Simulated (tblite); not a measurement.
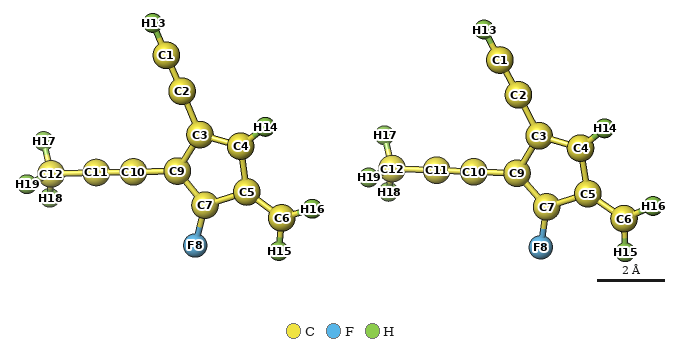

Two geometries of C11H7F, drawn at one scale. One is the start of a relaxation, the other its converged end. A ball-and-stick model, seen from a free direction.

Method: GFN2-xTB geometry optimisation, gas phase (tblite). 

Question: Which of the two is the end point?

Answer: The right one is the relaxed one. H13 moves most after the best rigid fit: 0.38 Å. Largest moves by element: H 0.38 Å, C 0.28 Å, F 0.18 Å. Some distances before and after: C2–C3 1.443 → 1.402 Å, C11–C12 1.481 → 1.442 Å, C12–H18 1.128 → 1.090 Å, C7–F8 1.373 → 1.343 Å. Bond angles that change, for instance: C2–C3–C4 122.2° → 128.1°, C7–C9–C10 124.0° → 129.3°, C5–C6–H15 116.4° → 121.2°. After 70 geometry steps the energy has fallen by 30.3 kJ/mol. The run took 0.57 s on 1 thread of Arm Neoverse V1 (shared host).
